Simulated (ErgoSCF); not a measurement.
# CHBr (SMILES [CH]Br) at 4 levels

Aim: a comparison of 4 runs (UHF/STO-3G, UHF/def2-SVP, UPBE0/def2-SVP, UBP86/def2-TZVP) of CHBr. 

Program for the calculation: ErgoSCF 3.8.

## 1. The molecule

CHBr has 3 atoms, charge 0, and is taken as a triplet. SMILES: `[CH]Br`. The shape is that of a GFN2-xTB optimisation.

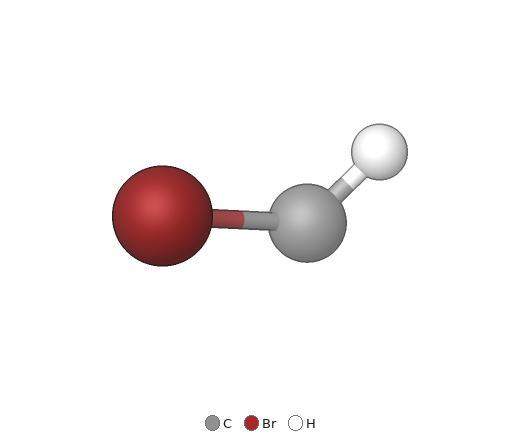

Viewed from a chosen angle; carbon grey, bromine red, hydrogen white.

## 2. The energy at UHF/STO-3G (run 1)

The input, ergo.in:

```
set_nthreads(1)
molecule_inline
C  -0.52623203 -0.64503912 -0.35328430
Br 2.37702980 -0.11636933 1.28981367
H  -1.85079777 0.76140845 -0.93652937
EOF
tmpdir = "."
scf.output_mulliken_pop = 1
scf.use_diagonalization = 1
scf.max_number_of_iterations = 120
basis = "STO-3G"
spin_polarization = 2
charge = 0
run "HF"
```

The basis set STO-3G is read from a file made from the Basis Set Exchange's data (not shown).

Run with:

```console
$ ergo ergo.in
```

Log:

```text
[...]
INSC SCF_general constructor, number of basis functions: 24
[...]
INSC Energy   1 =      -2575.06977833653
[...]
INDE E_LUMO =          0.27551617226
[...]
INSC Energy  14 =      -2582.53888365037  ( diff     -0.000000000006366 )
[...]
RESC CONVERGED after  14 iterations.
RESC FINAL ENERGY:      -2582.53888365037
RESC FINAL <S2> =          2.01759935642
[...]
INSC SCF: dipole_moment_x [atomic units] =      -0.31068727
INSC SCF: dipole_moment_y [atomic units] =       0.06756434
INSC SCF: dipole_moment_z [atomic units] =      -0.16329665
[...]
```

It took 1.9 s on 1 thread of Intel Xeon 6975P-C (Granite Rapids), shared host; peak memory 0.26 GiB.

## 3. The energy at UHF/def2-SVP (run 2)

The input, ergo.in:

```
set_nthreads("env")
molecule_inline Angstrom
C     -0.278470    -0.341340    -0.186950
Br     1.257870    -0.061580     0.682540
H     -0.979400     0.402920    -0.495590
EOF
scf.use_diagonalization = 1
scf.output_mulliken_pop = 1
spin_polarization = 2
scf.max_number_of_iterations = 120
basis = "def2-SVP"
tmpdir = "."
run "HF"
```

The basis set def2-SVP is read from a file made from the Basis Set Exchange's data (not shown).

Run with:

```console
$ ergo ergo.in
```

Log:

```text
[...]
INSC SCF_general constructor, number of basis functions: 51
[...]
INSC Energy   1 =      -1534.91193289628
[...]
INDE E_LUMO =          0.09374887888
[...]
INSC Energy  20 =      -2610.41378808875  ( diff     -0.000000000012278 )
[...]
RESC CONVERGED after  20 iterations.
RESC FINAL ENERGY:      -2610.41378808875
RESC FINAL <S2> =          2.02215034379
[...]
INSC SCF: dipole_moment_x [atomic units] =      -0.25958765
INSC SCF: dipole_moment_y [atomic units] =       0.21202518
INSC SCF: dipole_moment_z [atomic units] =      -0.12072782
[...]
```

Run time: 15 s. Hardware: 1 thread of Intel Xeon 6975P-C (Granite Rapids), shared host; peak memory 0.26 GiB.

Run 3 isn't shown in full; the table further down has it.

## 4. The energy at UBP86/def2-TZVP (run 4)

The input, input.ego:

```
set_nthreads(1)
spin_polarization = 2
XC.radint = 1e-11
basis = "def2-TZVP"
charge = 0
scf.max_number_of_iterations = 120
tmpdir = "."
scf.use_diagonalization = 1
XC.sparse_mode = 0
scf.output_mulliken_pop = 1
XC.angint = 41
molecule_inline Angstrom
C  -0.278470 -0.341340 -0.186950
Br 1.257870 -0.061580 0.682540
H  -0.979400 0.402920 -0.495590
EOF
run "BP86"
```

The basis set def2-TZVP is read from a file made from the Basis Set Exchange's data (not shown).

Run with:

```console
$ ergo < input.ego
```

Log:

```text
[...]
INDF Weighted mixed functional:
[...]
INSC Energy   1 =      -1094.14653918415
[...]
INDE E_LUMO =         -0.14263167045
[...]
INSC Energy  22 =      -2613.00596805763  ( diff     -0.000000000008185 )
[...]
RESC CONVERGED after  22 iterations.
RESC FINAL ENERGY:      -2613.00596805763
RESC FINAL <S2> =          2.00588706343
[...]
INSC SCF: dipole_moment_x [atomic units] =      -0.01530817
INSC SCF: dipole_moment_y [atomic units] =       0.29491224
INSC SCF: dipole_moment_z [atomic units] =       0.02140021
[...]
```

It took 41 s on 1 thread of Intel Xeon 6975P-C (Granite Rapids), shared host; peak memory 0.26 GiB.

## 5. Overview of the runs

| run | level | integration grid | radint | energy (Eh) | dipole moment (D) | ⟨S²⟩ | wall time |
| --- | --- | --- | --- | --- | --- | --- | --- |
| 1 | UHF/STO-3G | – | – | -2582.538884 | 0.91 | 2.018 | 1.9 s |
| 2 | UHF/def2-SVP | – | – | -2610.413788 | 0.91 | 2.022 | 15 s |
| 3 | UPBE0/def2-SVP | Turbo | 1e-11 | -2612.031478 | 0.76 | 2.008 | 16 s |
| 4 | UBP86/def2-TZVP | Turbo | 1e-11 | -2613.005968 | 0.75 | 2.006 | 41 s |

## 6. What came out

| quantity | value |
| --- | --- |
| run 4: total energy | -2613.00597 Eh |
| run 4: dipole moment | 0.75 D |
| run 4: ⟨S²⟩ | 2.006 |

What this shows: The dipole moment (its size) runs from 0.75 D (UBP86/def2-TZVP) to 0.91 D (UHF/STO-3G). The two ends differ in method and basis. Totals of different functionals can't be ranked against each other. In run 1 the basis is minimal, so the values are rough. All runs together took 74 s, the longest 41 s.
